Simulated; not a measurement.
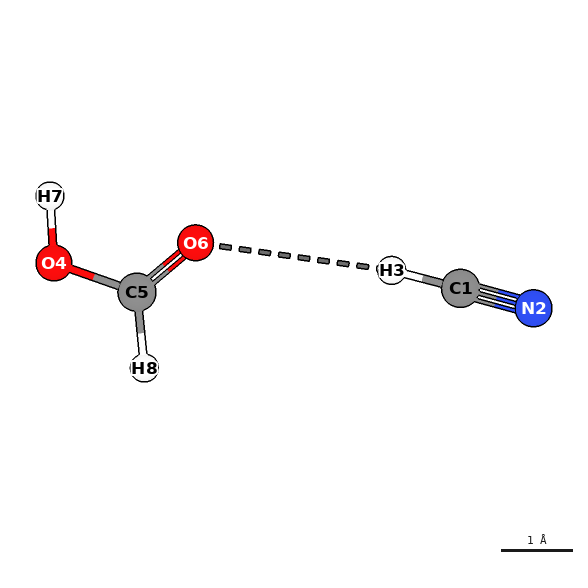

Two molecules or ions; the broken line marks their closest contact (measured against van der Waals radii). Geometry: a pair of rigid molecules at a changed separation. Program: an electronic-structure code.

### Which two species are they?

CHN and CH2O2 (`C#N.O=CO`).

### How long is the contact?

H3···O6 is 3.04 Å.

Give the counterpoise-corrected interaction energy (kcal/mol, monomers kept as in the pair) with RHF-CCSD(T) (frozen core)/def2-TZVPPD.

```tsv
level	interaction energy (kcal/mol)
RHF-CCSD(T) (frozen core)/def2-TZVPPD	−2.6
```

Time and hardware: 3 timed runs behind this (CCSD(T)/def2-TZVPPD; inputs of 3 to 8 atoms) needed 7 to 31 s of wall time each, on 4 threads of AMD EPYC 9R45. The hosts were shared, and the program was a development build.
